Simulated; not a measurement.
**Geometry relaxation of Cs2SnSb2 (part 1 of 3)**

Cs2SnSb2 (P1, 10 atoms in the cell), computed with DFT, PBEsol, plane waves, PAW.

The structure was built on a prototype by a generator; it need not be a known phase. The run did not end well. Figures and captions count atoms from 1; the log counts them from 0 in places.

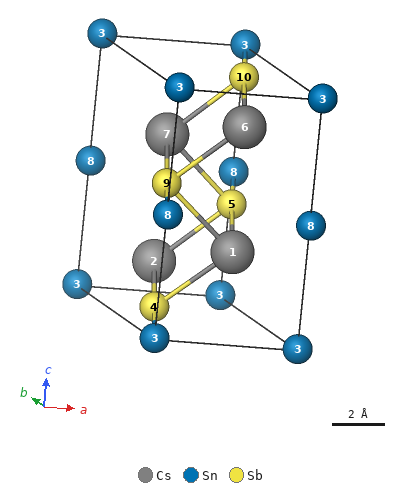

*The starting structure (ball-and-stick view of the cell of the calculation, set on other vectors, seen slightly off an axis; atoms are numbered from 1 in the order of the input). An atom can appear more than once, as a periodic image.*

Near neighbours in the periodic cell (some may lie outside the picture): Cs has 5 Sb at 3.70 to 4.00 Å; Sn has 2 Sb at 2.52 to 2.60 Å; Sb has 5 Cs at 3.70 to 4.00 Å and 1 Sn at 2.52 to 2.60 Å.

The input
```yaml
crystal:
  lattice:
    - [-5.6710775028, 5.6394772075, 17.6377169117]
    - [2.7166213227, -2.7218022831, 8.750541974]
    - [2.8563545527, 2.7426180844, -8.7880051047]
  atoms:
    - { symbol: Cs, position: [0.3184426813, 0.6349969506, -0.001740395] }
    - { symbol: Cs, position: [0.1753840193, 0.3608835505, -0.0047362008] }
    - { symbol: Sn, position: [0.0062039412, -0.000629093, 0.0111094865] }
    - { symbol: Sb, position: [0.0752366489, 0.147379717, 0.005054549] }
    - { symbol: Sb, position: [0.4258683455, 0.8578359297, 0.0046256514] }
    - { symbol: Cs, position: [0.8162278485, 0.6391715674, -0.0060657263] }
    - { symbol: Cs, position: [0.6804706523, 0.3576681077, 0.0020610167] }
    - { symbol: Sn, position: [0.4993981516, -0.0081821605, -0.0089001007] }
    - { symbol: Sb, position: [0.5673442879, 0.1480369203, -0.0124655307] }
    - { symbol: Sb, position: [0.9308887673, 0.8641298126, 0.011464037] }
kpoints:
  mp_grid: { grid: [4, 4, 4] }
hamiltonian:
  xc: pbesol
scf:
  occupations: { method: fermi_dirac, width: 0.05 }
relax:
  f_tol: 0.01
  cell: {}
  max_steps: 120
```

Machine: 2 threads of Arm Neoverse V1, 24 GiB of memory available, shared host.

Command:
```bash
dft run input.yaml --threads 2 --pin off --max-ram 2211MiB --backend cpu --events-out ev --progress --plain --runs-dir out
```

Log
```
basis.fft_grid_basis auto: the FFT boxes are laid along the combinations [[1, 0, 2], [0, 1, 1], [0, -1, 0]] of the cell's own vectors, 11.125, 5.573 and 9.558 Å long. The dense box has 75×40×64 points. Along the cell's own vectors, as sized, it would have 135×64×72, 3.24 times as many. basis.fft_grid_basis: typed keeps the cell's own vectors: state it where this run's energies or levels are differenced outside the engine with another run's, or held beside a run that keeps those vectors.
Engine: dft, aarch64-unknown-linux-gnu
Pseudopotentials: kind: paw
Pseudopotential: Cs, paw, valence charge 9, recommended cutoff 420 eV (normal), Cs.paw
Pseudopotential: Sn, paw, valence charge 14, recommended cutoff 420 eV (normal), Sn.paw
Pseudopotential: Sb, paw, valence charge 15, recommended cutoff 420 eV (normal), Sb.paw
Functional definition: PBEsol
  exchange = pbesol_x
  correlation = pbesol_c
Crystal: 10 atoms, lattice volume = 544.582 Å³
Basis set: ecut = 420 eV, 10649 PW (Γ), FFT grids on a1+2a3, a2+a3, −a2, exchange–correlation on 150×80×128 points (8 copies of the dense FFT grid, shifted against one another)
Bands: 75, of which v1, the nominal top of the filled ones, is band 62 counted from 1 (61 counted from 0)
Symmetry: 1 space group operations
Space group: P1 (ITA 1), of the structure as read, at distance tolerance 8.2e-5 Å
k-points: 36 of 64 (time reversal used)
Non-local potential: Cs, projectors of the file, l = 0: 3, l = 1: 2, l = 2: 2, l = 3: 2
Non-local potential: Sn, projectors of the file, l = 0: 2, l = 1: 2, l = 2: 2, l = 3: 2
Non-local potential: Sb, projectors of the file, l = 0: 2, l = 1: 2, l = 2: 2, l = 3: 2
PAW form: soft (Blöchl's): semilocal exchange-correlation on the pseudo side does not see the compensation charge
PAW frozen core: Cs, regenerated for the run's functional, and the local potential with it (the file was generated under x = pbe(κ = 0.804, μ = 0.2195149727645171), c = pbe(β = 0.06672455060314922))
PAW frozen core: Sn, regenerated for the run's functional, and the local potential with it (the file was generated under x = pbe(κ = 0.804, μ = 0.2195149727645171), c = pbe(β = 0.06672455060314922))
PAW frozen core: Sb, regenerated for the run's functional, and the local potential with it (the file was generated under x = pbe(κ = 0.804, μ = 0.2195149727645171), c = pbe(β = 0.06672455060314922))
PAW one-centre angular grid: Cs, 194 points (default); XC on 64 Gauss nodes
PAW one-centre angular grid: Sn, 590 points (default); XC on 64 Gauss nodes
PAW one-centre angular grid: Sb, 590 points (default); XC on 64 Gauss nodes
Initial density: superposition of atomic densities (neutral atoms: chi_scale 0, normalization atom), corrected by the library's trained network
Initial wavefunctions: pseudopotential atomic-orbital guess
Functional: x = pbesol(κ = 0.804, μ = 0.12345679012345678), c = pbesol(β = 0.046)
SCF iter   1: F=—  HF=-59875.928283 eV  |F-HF|=—  |Δ(HF+E_count)|=         —  Δρ=2.24e-3  dr2=4.44e-2  ethr=1.77e-3  ⟨swp⟩=9.9  Hψ=12639  notcnv=0  defer=31
preconditioner: auto → Resta (q_TF=auto, 2.132 Å⁻¹)  ε∞=3.0  [insulator: Δε(μ)=0.553 eV  Ē_g=8.438 eV  σ=0.050 eV  W_gap=0.99  n_scr=90 (ndim 8)  ℏωp=11.9 eV  f_vac=0.126  D(μ)=0.02/eV (n_scr^D=0)  ε∞_Penn≈3.0]
SCF iter   2: F=—  HF=-59875.926483 eV  |F-HF|=—  |Δ(HF+E_count)|=   1.80e-3  Δρ=1.05e-3  dr2=1.06e-2  ethr=3.58e-5  ⟨swp⟩=2.9  Hψ=5521  notcnv=0  defer=93
SCF iter   3: F=—  HF=-59875.927183 eV  |F-HF|=—  |Δ(HF+E_count)|=   7.00e-4  Δρ=5.31e-4  dr2=3.10e-3  ethr=8.55e-6  ⟨swp⟩=2.2  Hψ=3057  notcnv=0  defer=93
SCF iter   4: F=—  HF=-59875.928388 eV  |F-HF|=—  |Δ(HF+E_count)|=   1.20e-3  Δρ=1.57e-4  dr2=3.91e-4  ethr=2.50e-6  ⟨swp⟩=2.0  Hψ=3600  notcnv=0  defer=93
SCF iter   5: F=—  HF=-59875.928607 eV  |F-HF|=—  |Δ(HF+E_count)|=   2.19e-4  Δρ=6.40e-5  dr2=8.62e-5  ethr=3.16e-7  ⟨swp⟩=3.0  Hψ=4972  notcnv=0  defer=93
SCF iter   6: F=—  HF=-59875.928692 eV  |F-HF|=—  |Δ(HF+E_count)|=   8.41e-5  Δρ=4.07e-5  dr2=5.36e-5  ethr=6.95e-8  ⟨swp⟩=2.6  Hψ=4488  notcnv=0  defer=93
SCF iter   7: F=—  HF=-59875.928690 eV  |F-HF|=—  |Δ(HF+E_count)|=   2.03e-6  Δρ=1.14e-5  dr2=1.66e-6  ethr=4.32e-8  ⟨swp⟩=2.0  Hψ=2829  notcnv=0  defer=93
SCF iter   8: F=—  HF=-59875.928691 eV  |F-HF|=—  |Δ(HF+E_count)|=   1.30e-6  Δρ=3.51e-6  dr2=1.42e-7  ethr=1.34e-9  ⟨swp⟩=2.0  Hψ=3971  notcnv=0  defer=93
SCF iter   9: F=-59875.928691 eV  HF=-59875.928691 eV  |F-HF|=4.97e-8  |Δ(HF+E_count)|=   1.73e-7  Δρ=1.74e-6  dr2=7.58e-8  ethr=8.06e-11  ⟨swp⟩=5.0  Hψ=9051  notcnv=0
SCF 1 converged in 9 iterations: F = -59875.928691 eV  dr2 = 7.58e-8
  greatest PAW one-centre occupation: 0.996 electrons in one spin orbital (limit 2), on the Sb atom at site 9 (counted from 0), in its partial waves of l = 2
relax step   1: F+E_penalty+E_count = -59875.92869096 eV  Δ(F+E_penalty+E_count) = +0.000e0 eV  max|allowed force component| = 7.831e-1 eV/Å  Δτ_max = 0.0000 Å  P = +0.200 GPa  Ω = 544.582 Å³  (9 SCF iters, dr2 threshold 1.00e-7 eV, accepted)
Crystal: 10 atoms, lattice volume = 547.317 Å³
Basis set: ecut = 420 eV, 10707 PW (Γ), FFT grids on a1+2a3, a2+a3, −a2, exchange–correlation on 150×80×128 points (8 copies of the dense FFT grid, shifted against one another)
Initial density: handed on by an earlier stage of this run
Initial wavefunctions: those handed on with the density
iter 1 solved again at ethr=1.72e-5 eV; its pass at ethr=3.10e-3 eV (dr2=2.13e-2 eV) is discarded
SCF iter   1: F=—  HF=-59875.957474 eV  |F-HF|=—  |Δ(HF+E_count)|=         —  Δρ=1.54e-3  dr2=2.21e-2  ethr=1.72e-5  ⟨swp⟩=3.4  Hψ=15842  notcnv=0
preconditioner: auto → Resta (q_TF=auto, 2.130 Å⁻¹)  ε∞=3.0  [insulator: Δε(μ)=0.531 eV  Ē_g=8.426 eV  σ=0.050 eV  W_gap=0.99  n_scr=90 (ndim 8)  ℏωp=11.9 eV  f_vac=0.122  D(μ)=0.02/eV (n_scr^D=0)  ε∞_Penn≈3.0]
SCF iter   2: F=—  HF=-59875.952927 eV  |F-HF|=—  |Δ(HF+E_count)|=   4.55e-3  Δρ=7.90e-4  dr2=3.68e-3  ethr=1.72e-5  ⟨swp⟩=2.0  Hψ=3132  notcnv=0
SCF iter   3: F=—  HF=-59875.952195 eV  |F-HF|=—  |Δ(HF+E_count)|=   7.32e-4  Δρ=3.54e-4  dr2=9.13e-4  ethr=2.97e-6  ⟨swp⟩=2.0  Hψ=3168  notcnv=0
SCF iter   4: F=—  HF=-59875.952096 eV  |F-HF|=—  |Δ(HF+E_count)|=   9.87e-5  Δρ=6.38e-5  dr2=4.91e-5  ethr=7.37e-7  ⟨swp⟩=2.0  Hψ=3493  notcnv=0
SCF iter   5: F=—  HF=-59875.952105 eV  |F-HF|=—  |Δ(HF+E_count)|=   8.67e-6  Δρ=2.76e-5  dr2=1.57e-5  ethr=3.96e-8  ⟨swp⟩=2.3  Hψ=4393  notcnv=0
SCF iter   6: F=—  HF=-59875.952108 eV  |F-HF|=—  |Δ(HF+E_count)|=   3.04e-6  Δρ=1.45e-5  dr2=4.36e-6  ethr=1.26e-8  ⟨swp⟩=2.0  Hψ=3182  notcnv=0
SCF iter   7: F=-59875.952108 eV  HF=-59875.952109 eV  |F-HF|=2.24e-7  |Δ(HF+E_count)|=   5.65e-7  Δρ=5.66e-6  dr2=6.78e-7  ethr=8.06e-10  ⟨swp⟩=4.0  Hψ=10206  notcnv=0
SCF 2 converged in 7 iterations: F = -59875.952108 eV  dr2 = 6.78e-7
  greatest PAW one-centre occupation: 0.996 electrons in one spin orbital (limit 2), on the Sb atom at site 8 (counted from 0), in its partial waves of l = 2
relax step   2: F+E_penalty+E_count = -59875.95210847 eV  Δ(F+E_penalty+E_count) = -2.342e-2 eV  max|allowed force component| = 4.328e-1 eV/Å  Δτ_max = 0.0684 Å  P = -0.046 GPa  Ω = 547.317 Å³  energy of the carried Pulay correction = -1.980e-4 eV  (7 SCF iters, dr2 threshold 1.00e-6 eV, accepted)
[... from here on the SCF iterations and repeated set-up lines of each step are left out, up to the last step ...]
SCF 3 converged in 6 iterations: F = -59875.965286 eV  dr2 = 7.50e-7
relax step   3: F+E_penalty+E_count = -59875.96528593 eV  Δ(F+E_penalty+E_count) = -1.318e-2 eV  max|allowed force component| = 8.874e-2 eV/Å  Δτ_max = 0.0244 Å  P = +0.011 GPa  Ω = 547.814 Å³  energy of the carried Pulay correction = -2.339e-4 eV  (6 SCF iters, dr2 threshold 1.00e-6 eV, accepted)
SCF 4 converged in 7 iterations: F = -59875.969695 eV  dr2 = 1.83e-7
relax step   4: F+E_penalty+E_count = -59875.96969530 eV  Δ(F+E_penalty+E_count) = -4.409e-3 eV  max|allowed force component| = 6.071e-3 eV/Å  Δτ_max = 0.0611 Å  P = +0.010 GPa  Ω = 549.104 Å³  energy of the carried Pulay correction = -3.269e-4 eV  (7 SCF iters, dr2 threshold 4.92e-7 eV, accepted)
SCF 5 converged in 12 iterations: F = -59875.972380 eV  dr2 = 1.93e-11
relax step   5: F+E_penalty+E_count = -59875.97238011 eV  Δ(F+E_penalty+E_count) = -2.685e-3 eV  max|allowed force component| = 4.023e-2 eV/Å  Δτ_max = 0.0800 Å  P = -0.005 GPa  Ω = 550.653 Å³  energy of the carried Pulay correction = -4.382e-4 eV  (12 SCF iters, accepted)
SCF 6 converged in 9 iterations: F = -59875.982415 eV  dr2 = 3.71e-8
relax step   6: F+E_penalty+E_count = -59875.98241479 eV  Δ(F+E_penalty+E_count) = -1.003e-2 eV  max|allowed force component| = 9.214e-2 eV/Å  Δτ_max = 0.1972 Å  P = -0.100 GPa  Ω = 552.846 Å³  energy of the carried Pulay correction = -5.953e-4 eV  (9 SCF iters, dr2 threshold 1.01e-7 eV, accepted)
SCF 7 converged in 8 iterations: F = -59875.999204 eV  dr2 = 2.62e-7
relax step   7: F+E_penalty+E_count = -59875.99920421 eV  Δ(F+E_penalty+E_count) = -1.679e-2 eV  max|allowed force component| = 1.252e-1 eV/Å  Δτ_max = 0.1941 Å  P = -0.233 GPa  Ω = 551.543 Å³  energy of the carried Pulay correction = -5.020e-4 eV  (8 SCF iters, dr2 threshold 5.31e-7 eV, accepted)
SCF 8 converged in 8 iterations: F = -59876.030504 eV  dr2 = 1.14e-7
relax step   8: F+E_penalty+E_count = -59876.03050423 eV  Δ(F+E_penalty+E_count) = -3.130e-2 eV  max|allowed force component| = 1.357e-1 eV/Å  Δτ_max = 0.1971 Å  P = -0.328 GPa  Ω = 543.761 Å³  energy of the carried Pulay correction = +5.966e-5 eV  (8 SCF iters, dr2 threshold 1.00e-6 eV, accepted)
SCF 9 converged in 8 iterations: F = -59876.089398 eV  dr2 = 1.94e-7
relax step   9: F+E_penalty+E_count = -59876.08939831 eV  Δ(F+E_penalty+E_count) = -5.889e-2 eV  max|allowed force component| = 1.218e-1 eV/Å  Δτ_max = 0.1928 Å  P = -0.190 GPa  Ω = 524.185 Å³  energy of the carried Pulay correction = +1.509e-3 eV  (8 SCF iters, dr2 threshold 1.00e-6 eV, accepted)
SCF 10 converged in 8 iterations: F = -59876.163606 eV  dr2 = 7.72e-8
relax step  10: F+E_penalty+E_count = -59876.16360582 eV  Δ(F+E_penalty+E_count) = -7.421e-2 eV  max|allowed force component| = 1.206e-1 eV/Å  Δτ_max = 0.1907 Å  P = -0.094 GPa  Ω = 503.581 Å³  energy of the carried Pulay correction = +3.093e-3 eV  (8 SCF iters, dr2 threshold 1.00e-6 eV, accepted)
SCF 11 converged in 8 iterations: F = -59876.275253 eV  dr2 = 1.04e-7
relax step  11: F+E_penalty+E_count = -59876.27525349 eV  Δ(F+E_penalty+E_count) = -1.116e-1 eV  max|allowed force component| = 1.604e-1 eV/Å  Δτ_max = 0.1942 Å  P = +0.146 GPa  Ω = 482.972 Å³  energy of the carried Pulay correction = +4.741e-3 eV  (8 SCF iters, dr2 threshold 9.54e-7 eV, accepted)
SCF 12 converged in 8 iterations: F = -59876.364033 eV  dr2 = 8.64e-8
relax step  12: F+E_penalty+E_count = -59876.36403310 eV  Δ(F+E_penalty+E_count) = -8.878e-2 eV  max|allowed force component| = 8.325e-2 eV/Å  Δτ_max = 0.1935 Å  P = -0.028 GPa  Ω = 472.146 Å³  energy of the carried Pulay correction = +5.633e-3 eV  (8 SCF iters, dr2 threshold 1.00e-6 eV, accepted)
SCF 13 converged in 8 iterations: F = -59876.352189 eV  dr2 = 3.04e-8
relax step  13: F+E_penalty+E_count = -59876.35218920 eV  Δ(F+E_penalty+E_count) = +1.184e-2 eV  max|allowed force component| = 1.649e-1 eV/Å  Δτ_max = 0.1993 Å  P = +0.411 GPa  Ω = 458.526 Å³  energy of the carried Pulay correction = +6.784e-3 eV  (8 SCF iters, dr2 threshold 4.52e-7 eV, rejected (line search))
SCF 14 converged in 12 iterations: F = -59876.397942 eV  dr2 = 9.75e-12
relax step  14: F+E_penalty+E_count = -59876.39794170 eV  Δ(F+E_penalty+E_count) = -3.391e-2 eV  max|allowed force component| = 3.580e-2 eV/Å  Δτ_max = 0.0957 Å  P = -0.123 GPa  Ω = 471.927 Å³  energy of the carried Pulay correction = +5.652e-3 eV  (12 SCF iters, accepted)
SCF 15 converged in 7 iterations: F = -59876.434210 eV  dr2 = 3.38e-7
relax step  15: F+E_penalty+E_count = -59876.43420956 eV  Δ(F+E_penalty+E_count) = -3.627e-2 eV  max|allowed force component| = 4.787e-2 eV/Å  Δτ_max = 0.0727 Å  P = +0.055 GPa  Ω = 467.698 Å³  energy of the carried Pulay correction = +6.006e-3 eV  (7 SCF iters, dr2 threshold 4.95e-7 eV, accepted)
SCF 16 converged in 8 iterations: F = -59876.460278 eV  dr2 = 3.19e-8
relax step  16: F+E_penalty+E_count = -59876.46027839 eV  Δ(F+E_penalty+E_count) = -2.607e-2 eV  max|allowed force component| = 6.887e-2 eV/Å  Δτ_max = 0.1445 Å  P = -0.052 GPa  Ω = 463.416 Å³  energy of the carried Pulay correction = +6.367e-3 eV  (8 SCF iters, dr2 threshold 1.78e-7 eV, accepted)
SCF 17 converged in 7 iterations: F = -59876.486605 eV  dr2 = 1.02e-7
relax step  17: F+E_penalty+E_count = -59876.48660499 eV  Δ(F+E_penalty+E_count) = -2.633e-2 eV  max|allowed force component| = 7.960e-2 eV/Å  Δτ_max = 0.1229 Å  P = -0.091 GPa  Ω = 461.171 Å³  energy of the carried Pulay correction = +6.558e-3 eV  (7 SCF iters, dr2 threshold 2.96e-7 eV, accepted)
SCF 18 converged in 7 iterations: F = -59876.565963 eV  dr2 = 2.41e-7
relax step  18: F+E_penalty+E_count = -59876.56596303 eV  Δ(F+E_penalty+E_count) = -7.936e-2 eV  max|allowed force component| = 1.097e-1 eV/Å  Δτ_max = 0.1996 Å  P = -0.128 GPa  Ω = 455.399 Å³  energy of the carried Pulay correction = +7.052e-3 eV  (7 SCF iters, dr2 threshold 3.96e-7 eV, accepted)
Crystal: 10 atoms, lattice volume = 443.421 Å³
Basis set: ecut = 420 eV, 8675 PW (Γ), FFT grids on a1+2a3, a2+a3, −a2, exchange–correlation on 150×80×128 points (8 copies of the dense FFT grid, shifted against one another)
iter 1 solved again at ethr=4.96e-4 eV; its pass at ethr=3.10e-3 eV (dr2=6.15e-1 eV) is discarded
SCF iter   1: F=—  HF=-59876.798010 eV  |F-HF|=—  |Δ(HF+E_count)|=         —  Δρ=6.37e-3  dr2=6.20e-1  ethr=4.96e-4  ⟨swp⟩=3.2  Hψ=15545  notcnv=0
preconditioner: auto → LDOS  [metal: Δε(μ)=0.033 eV  Ē_g=8.517 eV  σ=0.050 eV  W_gap=0.16  n_scr=78 (ndim 8)  ℏωp=13.2 eV  f_vac=0.028  D(μ)=3.58/eV (n_scr^D=8)  β→1.0]
SCF iter   2: F=—  HF=-59876.786510 eV  |F-HF|=—  |Δ(HF+E_count)|=   1.15e-2  Δρ=5.86e-3  dr2=5.04e-1  ethr=4.96e-4  ⟨swp⟩=5.2  Hψ=6556  notcnv=0  defer=6
SCF iter   3: F=—  HF=-59876.670474 eV  |F-HF|=—  |Δ(HF+E_count)|=   1.16e-1  Δρ=7.55e-4  dr2=4.47e-3  ethr=4.06e-4  ⟨swp⟩=3.2  Hψ=5935  notcnv=0  defer=81
SCF iter   4: F=—  HF=-59876.669827 eV  |F-HF|=—  |Δ(HF+E_count)|=   6.47e-4  Δρ=2.31e-4  dr2=3.91e-4  ethr=3.61e-6  ⟨swp⟩=2.0  Hψ=4955  notcnv=0  defer=83
SCF iter   5: F=—  HF=-59876.669839 eV  |F-HF|=—  |Δ(HF+E_count)|=   1.21e-5  Δρ=7.10e-5  dr2=3.88e-5  ethr=3.15e-7  ⟨swp⟩=2.0  Hψ=4833  notcnv=0  defer=85
SCF iter   6: F=—  HF=-59876.669846 eV  |F-HF|=—  |Δ(HF+E_count)|=   7.33e-6  Δρ=2.58e-5  dr2=4.86e-6  ethr=3.13e-8  ⟨swp⟩=2.0  Hψ=4614  notcnv=0  defer=85
SCF iter   7: F=-59876.669847 eV  HF=-59876.669847 eV  |F-HF|=1.12e-8  |Δ(HF+E_count)|=   1.04e-6  Δρ=8.40e-6  dr2=6.12e-7  ethr=6.06e-10  ⟨swp⟩=5.6  Hψ=10793  notcnv=0
SCF 19 converged in 7 iterations: F = -59876.669847 eV  dr2 = 6.12e-7
relax step  19: F+E_penalty+E_count = -59876.66984700 eV  Δ(F+E_penalty+E_count) = -1.039e-1 eV  max|allowed force component| = 2.041e-1 eV/Å  Δτ_max = 0.1950 Å  P = -0.146 GPa  Ω = 443.421 Å³  energy of the carried Pulay correction = +8.097e-3 eV  (7 SCF iters, dr2 threshold 7.51e-7 eV, accepted)
```

The PBEsol relaxation behind this (10 atoms in its input) was stopped at its time limit after 25 min of wall time on 2 threads of Arm Neoverse V1. The machine was shared with other jobs. The program was a development build.
